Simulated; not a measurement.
## Geometry relaxation, with input and output: CHClGeNO

System: CHClGeNO, multiplicity 2, SMILES O=C=[N][GeH][Cl].
Method: HF/STO-3G, UHF.

The geometry comes from this level: PBE0-D4/def2-TZVP. Figures and captions count atoms from 1; the log counts them from 0 in places.

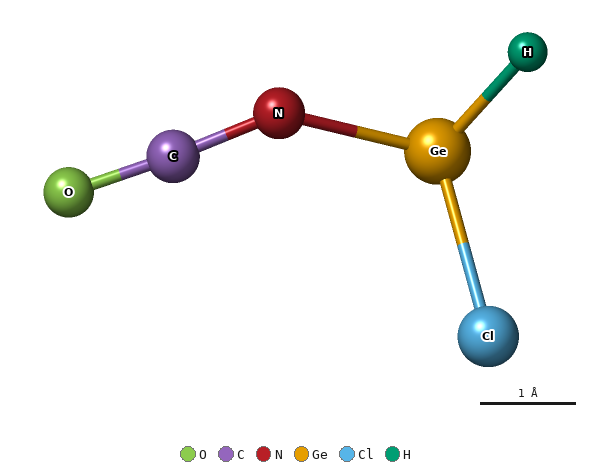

*The structure as given in the input (ball-and-stick view, seen on its broad side). Sticks mark near contacts.*

Bond lengths as drawn: Cl–Ge 2.16 Å, C–N 1.21 Å, C–O 1.16 Å, Ge–H 1.55 Å and Ge–N 1.83 Å.

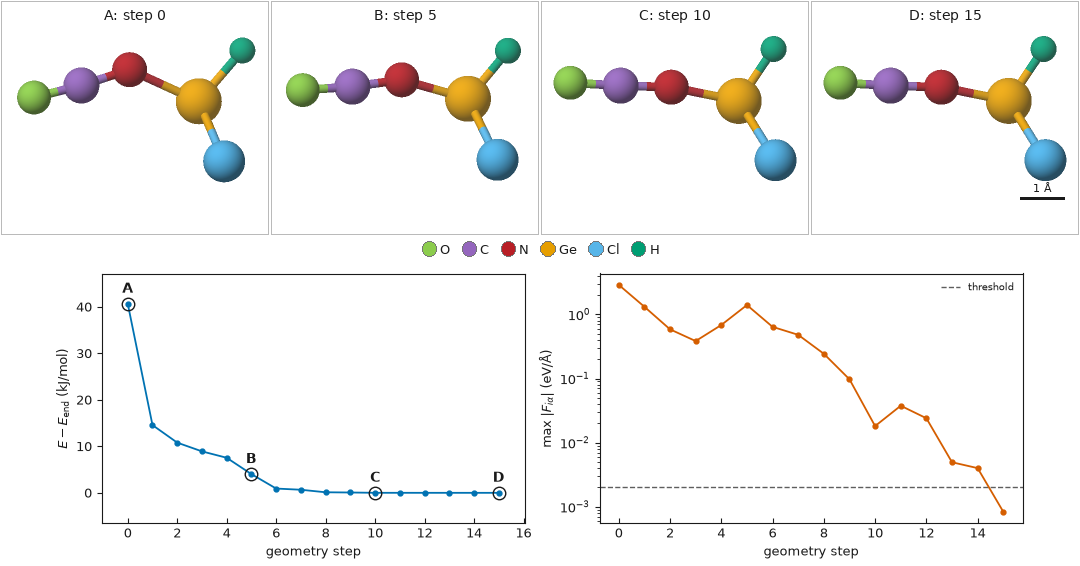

*Frames of the relaxation (ball-and-stick view, seen at a tilt) above the curves, on which the letters mark them (the first geometry is step 0 here and step 1 in the log).*

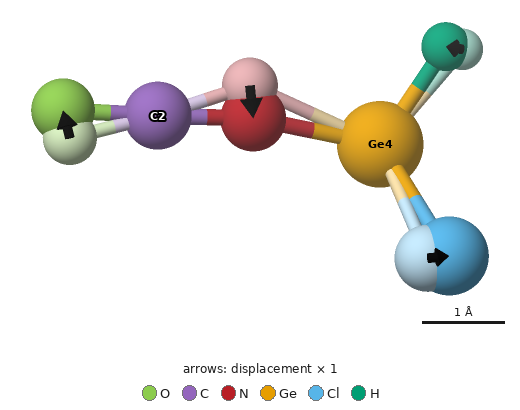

*Start (faint) and end (solid) with the displacements as black arrows, at true length (ball-and-stick view, seen at a tilt). The two geometries are laid on each other by the best rigid fit.*

The energy falls by 40.7 kJ/mol in 15 geometry steps. The largest force component goes from 2.9 to 0.00084 eV/Å. N3 moves most after the best rigid fit: 0.41 Å. By element the largest moves are N 0.41 Å, O 0.35 Å, Cl 0.27 Å, H 0.23 Å, Ge 0.03 Å, C 0.03 Å. Among the contacts that change: N3–Ge4 1.830 → 1.659 Å, Ge4–H6 1.549 → 1.448 Å, O1–C2 1.162 → 1.190 Å, Ge4–Cl5 2.157 → 2.170 Å. Among the angles that change: C2–N3–Ge4 138.6° → 169.6°, N3–Ge4–H6 105.4° → 110.6°, Cl5–Ge4–H6 108.2° → 105.8°. (Atoms are counted from 1 in the order of the input.)

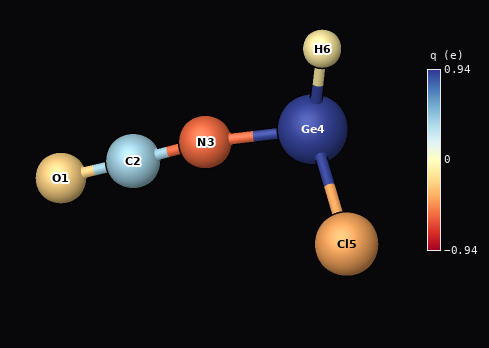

*Mulliken charges, as the colour of each atom (ball-and-stick view, seen at a tilt; atoms are numbered from 1 in the order of the input).*

By element: O −0.23, C +0.40, N −0.56, Ge +0.89, Cl −0.39 and H −0.11 e.

The input that produced these results follows, with the program's output.

**The input**
```yaml
basis:
  gaussian:
    orbitals: STO-3G
crystal:
  periodic: [false, false, false]
  atoms:
    - symbol: O
      position_ang: [0.024100, -1.617100, -2.245100]
    - symbol: C
      position_ang: [-0.242900, -1.020000, -1.284700]
    - symbol: "N"
      position_ang: [-0.575200, -0.454300, -0.273000]
    - symbol: Ge
      position_ang: [-0.153300, 1.067300, 0.651100]
    - symbol: Cl
      position_ang: [1.946900, 0.976200, 1.132800]
    - symbol: H
      position_ang: [-0.957700, 0.983900, 1.972700]
magnetization:
  spin_polarized: true
  initial_magnetization: 1
relax:
  f_tol: 0.002
output:
  orbitals: {seedname: orbitals}
hamiltonian:
  xc: hf
```

Launch command:
```bash
dft run molecule.yaml --threads 1 --pin off --max-ram 3480MiB --events-out events.jsonl --progress --plain --runs-dir runs
```

**Output**
```
The last accepted step is kept in runs//last_step.txt (removed where the run ends without a failure and the disk answers)
Functional definition: HF
  name "HF"
  exchange = exact_x
  correlation = 0
547 factors; integrals over basis functions are off by at most 7.7e-6 eV
mean field evaluation 1: about -72703.3889 eV, gradient 2.2e1 eV
mean field evaluation 2: about -72703.4402 eV, gradient 2.2e1 eV
mean field evaluation 4: about -72706.6189 eV, gradient 2.6e0 eV
mean field evaluation 8: about -72706.6977 eV, gradient 8.2e-3 eV
mean field -72706.69597294 eV, -2671.9217946371 hartree, gradient 3.8e-5 eV, S^2 0.759697; 0 other end points of the search recorded, 0 dependent functions left out
the calculation of the forces begins
reference -72706.69597294 eV, -2671.9217946371 hartree; 36, 35 occupied and 7, 8 virtual orbitals, 547 factors
relax step   1: F+E_penalty+E_count = -72706.69597294 eV  Δ(F+E_penalty+E_count) = +0.000e0 eV  max|allowed force component| = 2.893e0 eV/Å  Δτ_max = 0.0000 Å  (44 SCF iters, accepted)
these checks for a lower state are left out or cut short: starts, cluster_reference, orbital_swaps, neighbouring_geometries, increment
547 factors; integrals over basis functions are off by at most 8.4e-6 eV
mean field evaluation 16: about -72706.9664 eV, gradient 1.9e-4 eV
mean field -72706.96639784 eV, -2671.9317325689 hartree, gradient 2.5e-5 eV, S^2 0.763682; 0 other end points of the search recorded, 0 dependent functions left out
[... from here on the field's lines of each further geometry are left out, up to the last ...]
relax step   2: F+E_penalty+E_count = -72706.96639784 eV  Δ(F+E_penalty+E_count) = -2.704e-1 eV  max|allowed force component| = 1.317e0 eV/Å  Δτ_max = 0.0874 Å  (51 SCF iters, accepted)
relax step   3: F+E_penalty+E_count = -72707.00547733 eV  Δ(F+E_penalty+E_count) = -3.908e-2 eV  max|allowed force component| = 5.855e-1 eV/Å  Δτ_max = 0.0577 Å  (52 SCF iters, accepted)
relax step   4: F+E_penalty+E_count = -72707.02494765 eV  Δ(F+E_penalty+E_count) = -1.947e-2 eV  max|allowed force component| = 3.839e-1 eV/Å  Δτ_max = 0.0241 Å  (40 SCF iters, accepted)
relax step   5: F+E_penalty+E_count = -72707.03922949 eV  Δ(F+E_penalty+E_count) = -1.428e-2 eV  max|allowed force component| = 6.836e-1 eV/Å  Δτ_max = 0.1030 Å  (48 SCF iters, accepted)
relax step   6: F+E_penalty+E_count = -72707.07567914 eV  Δ(F+E_penalty+E_count) = -3.645e-2 eV  max|allowed force component| = 1.400e0 eV/Å  Δτ_max = 0.1139 Å  (45 SCF iters, accepted)
relax step   7: F+E_penalty+E_count = -72707.10782177 eV  Δ(F+E_penalty+E_count) = -3.214e-2 eV  max|allowed force component| = 6.400e-1 eV/Å  Δτ_max = 0.0913 Å  (49 SCF iters, accepted)
relax step   8: F+E_penalty+E_count = -72707.11047636 eV  Δ(F+E_penalty+E_count) = -2.655e-3 eV  max|allowed force component| = 4.804e-1 eV/Å  Δτ_max = 0.0440 Å  (50 SCF iters, accepted)
relax step   9: F+E_penalty+E_count = -72707.11611430 eV  Δ(F+E_penalty+E_count) = -5.638e-3 eV  max|allowed force component| = 2.433e-1 eV/Å  Δτ_max = 0.0781 Å  (47 SCF iters, accepted)
relax step  10: F+E_penalty+E_count = -72707.11660889 eV  Δ(F+E_penalty+E_count) = -4.946e-4 eV  max|allowed force component| = 9.728e-2 eV/Å  Δτ_max = 0.0177 Å  (40 SCF iters, accepted)
relax step  11: F+E_penalty+E_count = -72707.11730198 eV  Δ(F+E_penalty+E_count) = -6.931e-4 eV  max|allowed force component| = 1.811e-2 eV/Å  Δτ_max = 0.0099 Å  (41 SCF iters, accepted)
relax step  12: F+E_penalty+E_count = -72707.11731787 eV  Δ(F+E_penalty+E_count) = -1.590e-5 eV  max|allowed force component| = 3.760e-2 eV/Å  Δτ_max = 0.0053 Å  (41 SCF iters, accepted)
relax step  13: F+E_penalty+E_count = -72707.11733299 eV  Δ(F+E_penalty+E_count) = -1.511e-5 eV  max|allowed force component| = 2.401e-2 eV/Å  Δτ_max = 0.0077 Å  (41 SCF iters, accepted)
relax step  14: F+E_penalty+E_count = -72707.11734906 eV  Δ(F+E_penalty+E_count) = -1.607e-5 eV  max|allowed force component| = 4.940e-3 eV/Å  Δτ_max = 0.0042 Å  (42 SCF iters, accepted)
relax step  15: F+E_penalty+E_count = -72707.11734961 eV  Δ(F+E_penalty+E_count) = -5.508e-7 eV  max|allowed force component| = 4.000e-3 eV/Å  Δτ_max = 0.0004 Å  (43 SCF iters, accepted)
the calculation of the forces begins
reference -72707.11734995 eV, -2671.9372799564 hartree; 36, 35 occupied and 7, 8 virtual orbitals, 547 factors
relax step  16: F+E_penalty+E_count = -72707.11734995 eV  Δ(F+E_penalty+E_count) = -3.361e-7 eV  max|allowed force component| = 8.351e-4 eV/Å  Δτ_max = 0.0003 Å  (43 SCF iters, accepted)
547 factors; integrals over basis functions are off by at most 8.3e-6 eV
mean field evaluation 128: about -72707.1173 eV, gradient 2.7e-4 eV
mean field -72707.11734995 eV, -2671.9372799564 hartree, gradient 2.6e-5 eV, S^2 0.767035; 1 other end points of the search recorded, 0 dependent functions left out
the calculation of the forces begins
reference -72707.11734995 eV, -2671.9372799564 hartree; 36, 35 occupied and 7, 8 virtual orbitals, 547 factors
Total energy: -72707.11734995 eV, -2671.9372799564 hartree
Atom 0 at    -0.272570    -1.794143    -2.202892 Å, force     0.000152     0.000107     0.000406 eV/Å
Atom 1 at    -0.254581    -1.007416    -1.309696 Å, force    -0.000258    -0.000573    -0.000530 eV/Å
Atom 2 at    -0.259596    -0.229412    -0.395996 Å, force     0.000002     0.000037    -0.000434 eV/Å
Atom 3 at    -0.146919     1.038540     0.667515 Å, force    -0.000074     0.000647     0.000835 eV/Å
Atom 4 at     1.912931     1.148268     1.341684 Å, force     0.000062    -0.000051    -0.000008 eV/Å
Atom 5 at    -0.937365     0.780163     1.853184 Å, force     0.000115    -0.000167    -0.000269 eV/Å
Dipole moment:    -0.613539     0.286237    -0.020709 e Å
```

**Trajectory as extended XYZ (Å, eV, eV/Å), 16 frames, from step=1 to step=16**
```
6
Properties=species:S:1:pos:R:3:forces:R:3 step=1 energy=-72706.69597
O     0.0241   -1.6171   -2.2451    0.6940  -1.9378  -2.8929
C    -0.2429   -1.0200   -1.2847   -0.2917   1.4779   1.8786
N    -0.5752   -0.4543   -0.2730    0.2478   2.4656   2.1888
Ge   -0.1533    1.0673    0.6511   -1.6724  -2.1125   0.4182
Cl    1.9469    0.9762    1.1328   -0.0647  -0.0391   0.0189
H    -0.9577    0.9839    1.9727    1.0869   0.1459  -1.6116
6
Properties=species:S:1:pos:R:3:forces:R:3 step=2 energy=-72706.96640
O     0.0222   -1.6092   -2.2555   -0.1514   0.1235   0.3929
C    -0.2324   -1.0014   -1.2614    0.0495  -0.0496  -0.2079
N    -0.5544   -0.4425   -0.2295    0.3369   1.0481   0.2640
Ge   -0.1989    1.0527    0.6479   -0.3981  -1.3168  -0.3753
Cl    1.8966    0.9544    1.1364    0.2166   0.0927   0.0130
H    -0.8912    0.9820    1.9160   -0.0536   0.1021  -0.0867
6
Properties=species:S:1:pos:R:3:forces:R:3 step=3 energy=-72707.00548
O     0.0311   -1.6222   -2.2338   -0.2287   0.3483   0.5855
C    -0.2416   -0.9854   -1.2608    0.0527  -0.3898  -0.3832
N    -0.5857   -0.4040   -0.2482    0.5252   0.3925  -0.0458
Ge   -0.1811    1.0019    0.6686   -0.3143  -0.2053  -0.4644
Cl    1.9331    0.9759    1.1290   -0.0372  -0.1010   0.0442
H    -0.9140    0.9699    1.8989    0.0022  -0.0447   0.2636
6
Properties=species:S:1:pos:R:3:forces:R:3 step=4 energy=-72707.02495
O     0.0212   -1.6198   -2.2315   -0.1100   0.1569   0.2892
C    -0.2335   -0.9832   -1.2578   -0.0794  -0.2733  -0.1461
N    -0.5626   -0.4019   -0.2415    0.3839   0.2640  -0.2051
Ge   -0.1935    1.0074    0.6555   -0.1908  -0.1179  -0.1114
Cl    1.9200    0.9659    1.1268    0.0038  -0.0220   0.0347
H    -0.9098    0.9676    1.9022   -0.0076  -0.0077   0.1388
6
Properties=species:S:1:pos:R:3:forces:R:3 step=5 energy=-72707.03923
O    -0.0301   -1.6660   -2.2301    0.1187  -0.1501  -0.2972
C    -0.2117   -0.9811   -1.2804   -0.4328   0.1014   0.6687
N    -0.4788   -0.3535   -0.2768    0.0993  -0.3876  -0.6836
Ge   -0.2225    0.9984    0.6544    0.1138   0.5294   0.6249
Cl    1.8960    0.9685    1.1426    0.0292   0.0953   0.0602
H    -0.9110    0.9696    1.9441    0.0718  -0.1884  -0.3729
6
Properties=species:S:1:pos:R:3:forces:R:3 step=6 energy=-72707.07568
O    -0.1018   -1.7251   -2.2007    0.0546  -0.0488  -0.1355
C    -0.2300   -0.9809   -1.2827    0.0659  -1.2831  -1.4001
N    -0.4168   -0.2815   -0.3396   -0.1966   1.0916   1.2951
Ge   -0.1985    1.0248    0.6613    0.1330   0.2375   0.2839
Cl    1.9058    1.0196    1.2057   -0.0068   0.0660   0.0236
H    -0.9167    0.8791    1.9098   -0.0501  -0.0633  -0.0670
6
Properties=species:S:1:pos:R:3:forces:R:3 step=7 energy=-72707.10782
O    -0.1671   -1.7830   -2.1927   -0.0502   0.4425   0.4660
C    -0.2454   -0.9918   -1.2991    0.0019  -0.6110  -0.6400
N    -0.3640   -0.2233   -0.3859    0.0668   0.2236   0.2196
Ge   -0.1735    1.0477    0.6757    0.0554  -0.0756  -0.0326
Cl    1.9185    1.0720    1.2664   -0.0635   0.0230   0.0008
H    -0.9267    0.8143    1.8894   -0.0104  -0.0025  -0.0138
6
Properties=species:S:1:pos:R:3:forces:R:3 step=8 energy=-72707.11048
O    -0.2008   -1.8022   -2.1838   -0.0479   0.4551   0.4804
C    -0.2511   -0.9948   -1.3025   -0.0006  -0.2921  -0.3333
N    -0.3328   -0.1991   -0.4053    0.0817  -0.0878  -0.0851
Ge   -0.1632    1.0546    0.6771    0.0081  -0.1241  -0.0463
Cl    1.9207    1.0946    1.2925   -0.0581   0.0151  -0.0012
H    -0.9310    0.7829    1.8757    0.0169   0.0339  -0.0145
6
Properties=species:S:1:pos:R:3:forces:R:3 step=9 energy=-72707.11611
O    -0.2622   -1.7852   -2.2060    0.0128  -0.2111  -0.2433
C    -0.2502   -1.0073   -1.3089   -0.0326   0.1230   0.1567
N    -0.2671   -0.2380   -0.3887   -0.0114   0.0342   0.0659
Ge   -0.1513    1.0320    0.6689   -0.0034   0.0899  -0.0309
Cl    1.9106    1.1392    1.3293    0.0520   0.0067   0.0316
H    -0.9379    0.7951    1.8592   -0.0174  -0.0427   0.0201
6
Properties=species:S:1:pos:R:3:forces:R:3 step=10 energy=-72707.11661
O    -0.2664   -1.7925   -2.2022   -0.0033   0.0303   0.0460
C    -0.2543   -1.0068   -1.3073    0.0035  -0.0357  -0.0552
N    -0.2648   -0.2301   -0.3925   -0.0063   0.0262  -0.0278
Ge   -0.1500    1.0453    0.6630    0.0082  -0.0926   0.0973
Cl    1.9113    1.1416    1.3382   -0.0065   0.0237  -0.0143
H    -0.9340    0.7785    1.8546    0.0044   0.0480  -0.0460
6
Properties=species:S:1:pos:R:3:forces:R:3 step=11 energy=-72707.11730
O    -0.2722   -1.7950   -2.2029   -0.0046  -0.0001  -0.0029
C    -0.2556   -1.0075   -1.3104    0.0079  -0.0059  -0.0025
N    -0.2610   -0.2290   -0.3972    0.0083   0.0066   0.0129
Ge   -0.1458    1.0379    0.6673   -0.0159   0.0065   0.0179
Cl    1.9138    1.1497    1.3432   -0.0095  -0.0083  -0.0072
H    -0.9373    0.7799    1.8536    0.0138   0.0013  -0.0181
6
Properties=species:S:1:pos:R:3:forces:R:3 step=12 energy=-72707.11732
O    -0.2751   -1.7942   -2.2031    0.0013  -0.0063  -0.0056
C    -0.2542   -1.0077   -1.3098    0.0001   0.0342   0.0376
N    -0.2558   -0.2294   -0.3960   -0.0117  -0.0310  -0.0332
Ge   -0.1471    1.0384    0.6678    0.0047   0.0019   0.0011
Cl    1.9127    1.1491    1.3419    0.0004   0.0035   0.0051
H    -0.9386    0.7798    1.8530    0.0051  -0.0023  -0.0049
6
Properties=species:S:1:pos:R:3:forces:R:3 step=13 energy=-72707.11733
O    -0.2682   -1.7934   -2.2027   -0.0002   0.0049   0.0043
C    -0.2541   -1.0068   -1.3092   -0.0024  -0.0240  -0.0240
N    -0.2635   -0.2296   -0.3951    0.0002   0.0199   0.0190
Ge   -0.1482    1.0389    0.6678    0.0019  -0.0028   0.0005
Cl    1.9131    1.1449    1.3382    0.0004   0.0025   0.0020
H    -0.9372    0.7820    1.8548    0.0000  -0.0005  -0.0018
6
Properties=species:S:1:pos:R:3:forces:R:3 step=14 energy=-72707.11735
O    -0.2720   -1.7939   -2.2030   -0.0003  -0.0009  -0.0010
C    -0.2545   -1.0074   -1.3097    0.0002   0.0031   0.0049
N    -0.2600   -0.2297   -0.3957   -0.0009  -0.0028  -0.0047
Ge   -0.1471    1.0385    0.6675    0.0005   0.0005   0.0019
Cl    1.9129    1.1478    1.3412    0.0002   0.0005   0.0003
H    -0.9373    0.7806    1.8535    0.0003  -0.0004  -0.0014
6
Properties=species:S:1:pos:R:3:forces:R:3 step=15 energy=-72707.11735
O    -0.2723   -1.7940   -2.2030   -0.0003  -0.0001  -0.0002
C    -0.2546   -1.0074   -1.3097    0.0005   0.0022   0.0038
N    -0.2598   -0.2296   -0.3958   -0.0003  -0.0024  -0.0040
Ge   -0.1470    1.0385    0.6675    0.0000   0.0007   0.0008
Cl    1.9130    1.1481    1.3415   -0.0003  -0.0001   0.0001
H    -0.9374    0.7804    1.8533    0.0003  -0.0003  -0.0004
6
Properties=species:S:1:pos:R:3:forces:R:3 step=16 energy=-72707.11735
O    -0.2726   -1.7941   -2.2029    0.0002   0.0001   0.0004
C    -0.2546   -1.0074   -1.3097   -0.0003  -0.0006  -0.0005
N    -0.2596   -0.2294   -0.3960    0.0000   0.0000  -0.0004
Ge   -0.1469    1.0385    0.6675   -0.0001   0.0006   0.0008
Cl    1.9129    1.1483    1.3417    0.0001  -0.0001   0.0000
H    -0.9374    0.7802    1.8532    0.0001  -0.0002  -0.0003
```

**Key numbers**

```json
{"quantity": "outcome", "value": "converged"}
{"quantity": "total energy", "value": "−2671.937280 hartree"}
{"quantity": "basis functions", "value": "43"}
{"quantity": "largest force", "value": "0.001 eV/Å"}
{"quantity": "⟨S²⟩", "value": "0.767"}
{"quantity": "SCF solution under orbital rotations", "value": "stable"}
{"quantity": "HOMO (either spin)", "value": "−7.06 eV"}
{"quantity": "LUMO (either spin)", "value": "3.31 eV"}
{"quantity": "dipole moment", "value": "3.25 D"}
{"quantity": "hardware", "value": "1 thread of Arm Neoverse N1, 112 GiB of memory available, shared host"}
{"quantity": "wall time", "value": "60 s"}
{"quantity": "peak memory", "value": "0.15 GiB"}
```
